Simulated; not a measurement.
Molecular dynamics of CH6GaO2 (part 1 of 4)

- system: CH6GaO2, multiplicity 2
- method: UKS PBE/def2-SVP

It belongs to a series of runs on one base structure; here: dynamics from the highest image of the converged band. Figures and captions count atoms from 1; the log counts them from 0 in places.

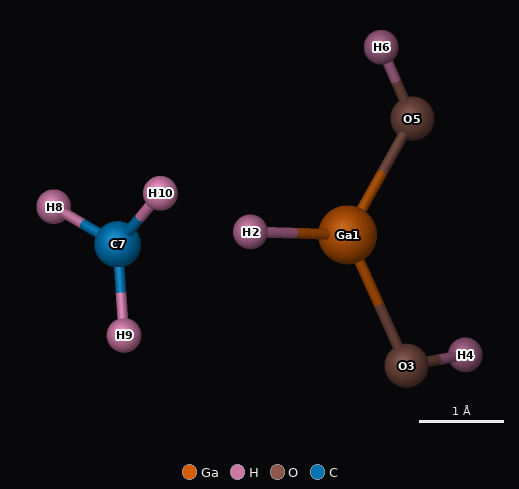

Fig. 1: The structure as given in the input (ball-and-stick view, seen at a tilt; atoms are numbered from 1 in the order of the input). Sticks mark near contacts.

**Input**
```yaml
crystal:
  periodic: [false, false, false]
  atoms:
    - { symbol: Ga, position_ang: [0.065393, -0.299622, 3.7e-05] }
    - { symbol: H, position_ang: [-0.057498, -0.158593, 1.573414] }
    - { symbol: O, position_ang: [1.689762, -0.354182, -0.77469] }
    - { symbol: H, position_ang: [1.612322, -0.443463, -1.742739] }
    - { symbol: O, position_ang: [-1.272, -0.423003, -1.212879] }
    - { symbol: H, position_ang: [-2.156162, -0.396532, -0.805398] }
    - { symbol: C, position_ang: [-0.025107, 0.063202, 3.759826] }
    - { symbol: H, position_ang: [-0.542721, -0.885689, 3.955878] }
    - { symbol: H, position_ang: [1.071917, 0.097377, 3.800226] }
    - { symbol: H, position_ang: [-0.595605, 1.001805, 3.771425] }
magnetization:
  spin_polarized: true
  initial_magnetization: 1
basis:
  gaussian: { orbitals: def2-SVP }
hamiltonian:
  xc: pbe
md:
  timestep: 0.5
  n_steps: 200
  ensemble: nve
  temperature: 100.0
  initial_velocities: maxwell_boltzmann
  seed: 7833
```

Run on 4 threads of Arm Neoverse V1, 24 GiB of memory available, shared host.

Launch command:
```bash
dft run input.yaml --threads 4 --pin off --max-ram 5120MiB --backend cpu --events-out ev --progress --plain --runs-dir out
```

**The program's output**
```
Engine: dft, aarch64-unknown-linux-gnu
Functional definition: PBE
  parameter kappa = 0.804
  parameter beta = 0.06672455060314922
  exchange = pbe_x(kappa = kappa, mu = beta*pi^2/3)
  correlation = pbe_c(beta = beta)
1147 factors; their error is unknown
mean field evaluation 1: about -57564.9778 eV, gradient 6.6e1 eV
mean field evaluation 2: about -57475.6264 eV, gradient 1.5e2 eV
mean field evaluation 4: about -57580.4838 eV, gradient 1.4e1 eV
mean field evaluation 8: about -57581.4298 eV, gradient 2.0e-1 eV
mean field evaluation 16: about -57581.3932 eV, gradient 3.1e-4 eV
mean field -57581.39321135 eV, -2116.0771704468 hartree, gradient 2.8e-5 eV, S^2 0.753588; 0 other end points of the search recorded, 0 dependent functions left out
the calculation of the forces begins
reference -57581.39325398 eV, -2116.0771720136 hartree; 30, 29 occupied and 74, 75 virtual orbitals, 1147 factors
md step     0: t =     0.00 fs  T =   100.0 K  F+E_penalty+E_count = -57581.39321135 eV  E_kin = 0.103408 eV  conserved = -57581.28980335 eV  (31 SCF iters)
these checks for a lower state are left out or cut short: starts, cluster_reference, orbital_swaps, neighbouring_geometries, increment
1147 factors; their error is unknown
mean field -57581.38926577 eV, -2116.0770254495 hartree, gradient 1.1e-5 eV, S^2 0.753573; 0 other end points of the search recorded, 0 dependent functions left out
the calculation of the forces begins
reference -57581.38930848 eV, -2116.0770270190 hartree; 30, 29 occupied and 74, 75 virtual orbitals, 1147 factors
md step     1: t =     0.50 fs  T =    96.3 K  F+E_penalty+E_count = -57581.38926577 eV  E_kin = 0.099595 eV  conserved = -57581.28967039 eV  (33 SCF iters)
[... from here on the SCF iterations and repeated set-up lines of each step are left out, up to the last step ...]
md step     2: t =     1.00 fs  T =    85.9 K  F+E_penalty+E_count = -57581.37821411 eV  E_kin = 0.088833 eV  conserved = -57581.28938127 eV  (33 SCF iters)
md step     3: t =     1.50 fs  T =    72.9 K  F+E_penalty+E_count = -57581.36447213 eV  E_kin = 0.075404 eV  conserved = -57581.28906823 eV  (34 SCF iters)
md step     4: t =     2.00 fs  T =    62.0 K  F+E_penalty+E_count = -57581.35291109 eV  E_kin = 0.064065 eV  conserved = -57581.28884608 eV  (33 SCF iters)
md step     5: t =     2.50 fs  T =    56.3 K  F+E_penalty+E_count = -57581.34701781 eV  E_kin = 0.058233 eV  conserved = -57581.28878520 eV  (28 SCF iters)
md step     6: t =     3.00 fs  T =    56.9 K  F+E_penalty+E_count = -57581.34775789 eV  E_kin = 0.058857 eV  conserved = -57581.28890043 eV  (33 SCF iters)
md step     7: t =     3.50 fs  T =    62.1 K  F+E_penalty+E_count = -57581.35332855 eV  E_kin = 0.064177 eV  conserved = -57581.28915109 eV  (34 SCF iters)
md step     8: t =     4.00 fs  T =    68.1 K  F+E_penalty+E_count = -57581.35982696 eV  E_kin = 0.070383 eV  conserved = -57581.28944421 eV  (33 SCF iters)
md step     9: t =     4.50 fs  T =    70.7 K  F+E_penalty+E_count = -57581.36275499 eV  E_kin = 0.073104 eV  conserved = -57581.28965148 eV  (33 SCF iters)
md step    10: t =     5.00 fs  T =    67.1 K  F+E_penalty+E_count = -57581.35903858 eV  E_kin = 0.069384 eV  conserved = -57581.28965430 eV  (33 SCF iters)
md step    11: t =     5.50 fs  T =    57.4 K  F+E_penalty+E_count = -57581.34882065 eV  E_kin = 0.059406 eV  conserved = -57581.28941503 eV  (33 SCF iters)
md step    12: t =     6.00 fs  T =    45.4 K  F+E_penalty+E_count = -57581.33594204 eV  E_kin = 0.046907 eV  conserved = -57581.28903462 eV  (33 SCF iters)
md step    13: t =     6.50 fs  T =    36.3 K  F+E_penalty+E_count = -57581.32631286 eV  E_kin = 0.037586 eV  conserved = -57581.28872723 eV  (34 SCF iters)
md step    14: t =     7.00 fs  T =    34.8 K  F+E_penalty+E_count = -57581.32464477 eV  E_kin = 0.035957 eV  conserved = -57581.28868781 eV  (27 SCF iters)
md step    15: t =     7.50 fs  T =    41.2 K  F+E_penalty+E_count = -57581.33153610 eV  E_kin = 0.042592 eV  conserved = -57581.28894455 eV  (28 SCF iters)
md step    16: t =     8.00 fs  T =    51.9 K  F+E_penalty+E_count = -57581.34304982 eV  E_kin = 0.053712 eV  conserved = -57581.28933745 eV  (34 SCF iters)
md step    17: t =     8.50 fs  T =    61.4 K  F+E_penalty+E_count = -57581.35309946 eV  E_kin = 0.063457 eV  conserved = -57581.28964242 eV  (33 SCF iters)
md step    18: t =     9.00 fs  T =    64.9 K  F+E_penalty+E_count = -57581.35684072 eV  E_kin = 0.067120 eV  conserved = -57581.28972042 eV  (33 SCF iters)
md step    19: t =     9.50 fs  T =    61.2 K  F+E_penalty+E_count = -57581.35286864 eV  E_kin = 0.063298 eV  conserved = -57581.28957101 eV  (32 SCF iters)
md step    20: t =    10.00 fs  T =    52.3 K  F+E_penalty+E_count = -57581.34332981 eV  E_kin = 0.054038 eV  conserved = -57581.28929183 eV  (33 SCF iters)
md step    21: t =    10.50 fs  T =    42.0 K  F+E_penalty+E_count = -57581.33247607 eV  E_kin = 0.043468 eV  conserved = -57581.28900850 eV  (33 SCF iters)
md step    22: t =    11.00 fs  T =    34.7 K  F+E_penalty+E_count = -57581.32470468 eV  E_kin = 0.035880 eV  conserved = -57581.28882434 eV  (27 SCF iters)
md step    23: t =    11.50 fs  T =    33.0 K  F+E_penalty+E_count = -57581.32289780 eV  E_kin = 0.034100 eV  conserved = -57581.28879819 eV  (27 SCF iters)
md step    24: t =    12.00 fs  T =    37.3 K  F+E_penalty+E_count = -57581.32746298 eV  E_kin = 0.038525 eV  conserved = -57581.28893754 eV  (27 SCF iters)
md step    25: t =    12.50 fs  T =    45.5 K  F+E_penalty+E_count = -57581.33621634 eV  E_kin = 0.047019 eV  conserved = -57581.28919772 eV  (34 SCF iters)
md step    26: t =    13.00 fs  T =    53.8 K  F+E_penalty+E_count = -57581.34513321 eV  E_kin = 0.055653 eV  conserved = -57581.28947998 eV  (33 SCF iters)
md step    27: t =    13.50 fs  T =    58.3 K  F+E_penalty+E_count = -57581.34990418 eV  E_kin = 0.060245 eV  conserved = -57581.28965876 eV  (33 SCF iters)
md step    28: t =    14.00 fs  T =    56.4 K  F+E_penalty+E_count = -57581.34791405 eV  E_kin = 0.058289 eV  conserved = -57581.28962546 eV  (33 SCF iters)
md step    29: t =    14.50 fs  T =    48.8 K  F+E_penalty+E_count = -57581.33986498 eV  E_kin = 0.050502 eV  conserved = -57581.28936269 eV  (33 SCF iters)
md step    30: t =    15.00 fs  T =    39.6 K  F+E_penalty+E_count = -57581.32994289 eV  E_kin = 0.040951 eV  conserved = -57581.28899232 eV  (33 SCF iters)
md step    31: t =    15.50 fs  T =    34.0 K  F+E_penalty+E_count = -57581.32388275 eV  E_kin = 0.035151 eV  conserved = -57581.28873144 eV  (27 SCF iters)
md step    32: t =    16.00 fs  T =    35.7 K  F+E_penalty+E_count = -57581.32567548 eV  E_kin = 0.036928 eV  conserved = -57581.28874790 eV  (27 SCF iters)
md step    33: t =    16.50 fs  T =    44.5 K  F+E_penalty+E_count = -57581.33505267 eV  E_kin = 0.046019 eV  conserved = -57581.28903410 eV  (34 SCF iters)
md step    34: t =    17.00 fs  T =    56.3 K  F+E_penalty+E_count = -57581.34762704 eV  E_kin = 0.058218 eV  conserved = -57581.28940895 eV  (34 SCF iters)
md step    35: t =    17.50 fs  T =    65.7 K  F+E_penalty+E_count = -57581.35758273 eV  E_kin = 0.067921 eV  conserved = -57581.28966136 eV  (33 SCF iters)
md step    36: t =    18.00 fs  T =    68.9 K  F+E_penalty+E_count = -57581.36088622 eV  E_kin = 0.071203 eV  conserved = -57581.28968315 eV  (33 SCF iters)
md step    37: t =    18.50 fs  T =    65.3 K  F+E_penalty+E_count = -57581.35702003 eV  E_kin = 0.067519 eV  conserved = -57581.28950071 eV  (33 SCF iters)
md step    38: t =    19.00 fs  T =    57.5 K  F+E_penalty+E_count = -57581.34867552 eV  E_kin = 0.059453 eV  conserved = -57581.28922259 eV  (33 SCF iters)
md step    39: t =    19.50 fs  T =    49.5 K  F+E_penalty+E_count = -57581.34012151 eV  E_kin = 0.051151 eV  conserved = -57581.28897016 eV  (34 SCF iters)
md step    40: t =    20.00 fs  T =    44.9 K  F+E_penalty+E_count = -57581.33529610 eV  E_kin = 0.046462 eV  conserved = -57581.28883377 eV  (32 SCF iters)
md step    41: t =    20.50 fs  T =    45.9 K  F+E_penalty+E_count = -57581.33634540 eV  E_kin = 0.047489 eV  conserved = -57581.28885671 eV  (28 SCF iters)
md step    42: t =    21.00 fs  T =    52.1 K  F+E_penalty+E_count = -57581.34291777 eV  E_kin = 0.053887 eV  conserved = -57581.28903084 eV  (33 SCF iters)
md step    43: t =    21.50 fs  T =    60.9 K  F+E_penalty+E_count = -57581.35229437 eV  E_kin = 0.062997 eV  conserved = -57581.28929778 eV  (33 SCF iters)
md step    44: t =    22.00 fs  T =    68.5 K  F+E_penalty+E_count = -57581.36034162 eV  E_kin = 0.070786 eV  conserved = -57581.28955532 eV  (33 SCF iters)
md step    45: t =    22.50 fs  T =    71.1 K  F+E_penalty+E_count = -57581.36315602 eV  E_kin = 0.073476 eV  conserved = -57581.28968010 eV  (33 SCF iters)
md step    46: t =    23.00 fs  T =    67.1 K  F+E_penalty+E_count = -57581.35897940 eV  E_kin = 0.069397 eV  conserved = -57581.28958195 eV  (33 SCF iters)
md step    47: t =    23.50 fs  T =    58.3 K  F+E_penalty+E_count = -57581.34952017 eV  E_kin = 0.060245 eV  conserved = -57581.28927522 eV  (33 SCF iters)
md step    48: t =    24.00 fs  T =    49.0 K  F+E_penalty+E_count = -57581.33962739 eV  E_kin = 0.050715 eV  conserved = -57581.28891211 eV  (33 SCF iters)
md step    49: t =    24.50 fs  T =    44.7 K  F+E_penalty+E_count = -57581.33490781 eV  E_kin = 0.046194 eV  conserved = -57581.28871390 eV  (27 SCF iters)
md step    50: t =    25.00 fs  T =    47.9 K  F+E_penalty+E_count = -57581.33838423 eV  E_kin = 0.049567 eV  conserved = -57581.28881725 eV  (27 SCF iters)
md step    51: t =    25.50 fs  T =    57.3 K  F+E_penalty+E_count = -57581.34846406 eV  E_kin = 0.059300 eV  conserved = -57581.28916381 eV  (34 SCF iters)
md step    52: t =    26.00 fs  T =    67.9 K  F+E_penalty+E_count = -57581.35980902 eV  E_kin = 0.070264 eV  conserved = -57581.28954466 eV  (34 SCF iters)
md step    53: t =    26.50 fs  T =    74.2 K  F+E_penalty+E_count = -57581.36646671 eV  E_kin = 0.076712 eV  conserved = -57581.28975435 eV  (33 SCF iters)
md step    54: t =    27.00 fs  T =    72.8 K  F+E_penalty+E_count = -57581.36501938 eV  E_kin = 0.075307 eV  conserved = -57581.28971202 eV  (33 SCF iters)
md step    55: t =    27.50 fs  T =    64.3 K  F+E_penalty+E_count = -57581.35591828 eV  E_kin = 0.066447 eV  conserved = -57581.28947107 eV  (33 SCF iters)
md step    56: t =    28.00 fs  T =    51.8 K  F+E_penalty+E_count = -57581.34275268 eV  E_kin = 0.053596 eV  conserved = -57581.28915701 eV  (34 SCF iters)
md step    57: t =    28.50 fs  T =    40.1 K  F+E_penalty+E_count = -57581.33034495 eV  E_kin = 0.041448 eV  conserved = -57581.28889669 eV  (34 SCF iters)
md step    58: t =    29.00 fs  T =    32.8 K  F+E_penalty+E_count = -57581.32274620 eV  E_kin = 0.033969 eV  conserved = -57581.28877766 eV  (27 SCF iters)
md step    59: t =    29.50 fs  T =    31.9 K  F+E_penalty+E_count = -57581.32181754 eV  E_kin = 0.032983 eV  conserved = -57581.28883417 eV  (27 SCF iters)
md step    60: t =    30.00 fs  T =    36.4 K  F+E_penalty+E_count = -57581.32667298 eV  E_kin = 0.037629 eV  conserved = -57581.28904370 eV  (28 SCF iters)
md step    61: t =    30.50 fs  T =    43.2 K  F+E_penalty+E_count = -57581.33404100 eV  E_kin = 0.044710 eV  conserved = -57581.28933121 eV  (32 SCF iters)
md step    62: t =    31.00 fs  T =    48.3 K  F+E_penalty+E_count = -57581.33948430 eV  E_kin = 0.049905 eV  conserved = -57581.28957979 eV  (33 SCF iters)
md step    63: t =    31.50 fs  T =    48.0 K  F+E_penalty+E_count = -57581.33926302 eV  E_kin = 0.049599 eV  conserved = -57581.28966400 eV  (33 SCF iters)
md step    64: t =    32.00 fs  T =    41.4 K  F+E_penalty+E_count = -57581.33228014 eV  E_kin = 0.042774 eV  conserved = -57581.28950622 eV  (33 SCF iters)
md step    65: t =    32.50 fs  T =    31.0 K  F+E_penalty+E_count = -57581.32116266 eV  E_kin = 0.032009 eV  conserved = -57581.28915343 eV  (33 SCF iters)
md step    66: t =    33.00 fs  T =    21.9 K  F+E_penalty+E_count = -57581.31145247 eV  E_kin = 0.022666 eV  conserved = -57581.28878680 eV  (34 SCF iters)
md step    67: t =    33.50 fs  T =    19.5 K  F+E_penalty+E_count = -57581.30879987 eV  E_kin = 0.020170 eV  conserved = -57581.28862970 eV  (27 SCF iters)
md step    68: t =    34.00 fs  T =    25.9 K  F+E_penalty+E_count = -57581.31560158 eV  E_kin = 0.026813 eV  conserved = -57581.28878900 eV  (27 SCF iters)
md step    69: t =    34.50 fs  T =    38.9 K  F+E_penalty+E_count = -57581.32941204 eV  E_kin = 0.040244 eV  conserved = -57581.28916851 eV  (34 SCF iters)
md step    70: t =    35.00 fs  T =    53.0 K  F+E_penalty+E_count = -57581.34436104 eV  E_kin = 0.054812 eV  conserved = -57581.28954904 eV  (33 SCF iters)
md step    71: t =    35.50 fs  T =    62.6 K  F+E_penalty+E_count = -57581.35448332 eV  E_kin = 0.064745 eV  conserved = -57581.28973879 eV  (33 SCF iters)
md step    72: t =    36.00 fs  T =    64.8 K  F+E_penalty+E_count = -57581.35666737 eV  E_kin = 0.066988 eV  conserved = -57581.28967980 eV  (33 SCF iters)
md step    73: t =    36.50 fs  T =    60.2 K  F+E_penalty+E_count = -57581.35164341 eV  E_kin = 0.062204 eV  conserved = -57581.28943932 eV  (33 SCF iters)
md step    74: t =    37.00 fs  T =    52.1 K  F+E_penalty+E_count = -57581.34303394 eV  E_kin = 0.053891 eV  conserved = -57581.28914259 eV  (33 SCF iters)
md step    75: t =    37.50 fs  T =    45.0 K  F+E_penalty+E_count = -57581.33543084 eV  E_kin = 0.046522 eV  conserved = -57581.28890911 eV  (34 SCF iters)
md step    76: t =    38.00 fs  T =    42.2 K  F+E_penalty+E_count = -57581.33249034 eV  E_kin = 0.043671 eV  conserved = -57581.28881942 eV  (28 SCF iters)
md step    77: t =    38.50 fs  T =    45.2 K  F+E_penalty+E_count = -57581.33563071 eV  E_kin = 0.046730 eV  conserved = -57581.28890101 eV  (28 SCF iters)
md step    78: t =    39.00 fs  T =    52.7 K  F+E_penalty+E_count = -57581.34357630 eV  E_kin = 0.054449 eV  conserved = -57581.28912742 eV  (34 SCF iters)
md step    79: t =    39.50 fs  T =    61.3 K  F+E_penalty+E_count = -57581.35279967 eV  E_kin = 0.063382 eV  conserved = -57581.28941791 eV  (34 SCF iters)
md step    80: t =    40.00 fs  T =    66.9 K  F+E_penalty+E_count = -57581.35882551 eV  E_kin = 0.069174 eV  conserved = -57581.28965153 eV  (33 SCF iters)
md step    81: t =    40.50 fs  T =    66.2 K  F+E_penalty+E_count = -57581.35814842 eV  E_kin = 0.068445 eV  conserved = -57581.28970342 eV  (32 SCF iters)
md step    82: t =    41.00 fs  T =    58.6 K  F+E_penalty+E_count = -57581.35014318 eV  E_kin = 0.060632 eV  conserved = -57581.28951089 eV  (33 SCF iters)
md step    83: t =    41.50 fs  T =    47.2 K  F+E_penalty+E_count = -57581.33794321 eV  E_kin = 0.048804 eV  conserved = -57581.28913948 eV  (33 SCF iters)
md step    84: t =    42.00 fs  T =    37.3 K  F+E_penalty+E_count = -57581.32734384 eV  E_kin = 0.038560 eV  conserved = -57581.28878342 eV  (34 SCF iters)
md step    85: t =    42.50 fs  T =    34.0 K  F+E_penalty+E_count = -57581.32381865 eV  E_kin = 0.035162 eV  conserved = -57581.28865641 eV  (27 SCF iters)
md step    86: t =    43.00 fs  T =    39.1 K  F+E_penalty+E_count = -57581.32931098 eV  E_kin = 0.040474 eV  conserved = -57581.28883701 eV  (27 SCF iters)
md step    87: t =    43.50 fs  T =    50.1 K  F+E_penalty+E_count = -57581.34106275 eV  E_kin = 0.051855 eV  conserved = -57581.28920786 eV  (34 SCF iters)
md step    88: t =    44.00 fs  T =    61.7 K  F+E_penalty+E_count = -57581.35335528 eV  E_kin = 0.063805 eV  conserved = -57581.28955001 eV  (33 SCF iters)
md step    89: t =    44.50 fs  T =    68.8 K  F+E_penalty+E_count = -57581.36080660 eV  E_kin = 0.071111 eV  conserved = -57581.28969599 eV  (33 SCF iters)
md step    90: t =    45.00 fs  T =    69.0 K  F+E_penalty+E_count = -57581.36097624 eV  E_kin = 0.071365 eV  conserved = -57581.28961079 eV  (33 SCF iters)
md step    91: t =    45.50 fs  T =    63.5 K  F+E_penalty+E_count = -57581.35500631 eV  E_kin = 0.065636 eV  conserved = -57581.28937021 eV  (32 SCF iters)
md step    92: t =    46.00 fs  T =    55.5 K  F+E_penalty+E_count = -57581.34652724 eV  E_kin = 0.057433 eV  conserved = -57581.28909418 eV  (33 SCF iters)
md step    93: t =    46.50 fs  T =    49.2 K  F+E_penalty+E_count = -57581.33980494 eV  E_kin = 0.050914 eV  conserved = -57581.28889069 eV  (34 SCF iters)
md step    94: t =    47.00 fs  T =    47.6 K  F+E_penalty+E_count = -57581.33801640 eV  E_kin = 0.049188 eV  conserved = -57581.28882834 eV  (28 SCF iters)
md step    95: t =    47.50 fs  T =    51.5 K  F+E_penalty+E_count = -57581.34213448 eV  E_kin = 0.053207 eV  conserved = -57581.28892703 eV  (28 SCF iters)
md step    96: t =    48.00 fs  T =    59.4 K  F+E_penalty+E_count = -57581.35060236 eV  E_kin = 0.061446 eV  conserved = -57581.28915640 eV  (33 SCF iters)
md step    97: t =    48.50 fs  T =    68.1 K  F+E_penalty+E_count = -57581.35984178 eV  E_kin = 0.070406 eV  conserved = -57581.28943532 eV  (33 SCF iters)
md step    98: t =    49.00 fs  T =    73.4 K  F+E_penalty+E_count = -57581.36556420 eV  E_kin = 0.075918 eV  conserved = -57581.28964599 eV  (33 SCF iters)
md step    99: t =    49.50 fs  T =    72.5 K  F+E_penalty+E_count = -57581.36463427 eV  E_kin = 0.074961 eV  conserved = -57581.28967306 eV  (33 SCF iters)
md step   100: t =    50.00 fs  T =    65.1 K  F+E_penalty+E_count = -57581.35683366 eV  E_kin = 0.067368 eV  conserved = -57581.28946606 eV  (32 SCF iters)
md step   101: t =    50.50 fs  T =    54.5 K  F+E_penalty+E_count = -57581.34551314 eV  E_kin = 0.056406 eV  conserved = -57581.28910747 eV  (33 SCF iters)
md step   102: t =    51.00 fs  T =    45.9 K  F+E_penalty+E_count = -57581.33625820 eV  E_kin = 0.047464 eV  conserved = -57581.28879456 eV  (32 SCF iters)
md step   103: t =    51.50 fs  T =    43.7 K  F+E_penalty+E_count = -57581.33387297 eV  E_kin = 0.045151 eV  conserved = -57581.28872206 eV  (27 SCF iters)
md step   104: t =    52.00 fs  T =    48.9 K  F+E_penalty+E_count = -57581.33946703 eV  E_kin = 0.050531 eV  conserved = -57581.28893629 eV  (27 SCF iters)
md step   105: t =    52.50 fs  T =    58.5 K  F+E_penalty+E_count = -57581.34976689 eV  E_kin = 0.060468 eV  conserved = -57581.28929890 eV  (33 SCF iters)
```

Cost: the PBE/def2-SVP dynamics run behind this (10 atoms in its input) took 4.9 min (wall time) on 4 threads of Arm Neoverse V1. The machine was shared, and the program was a development build.
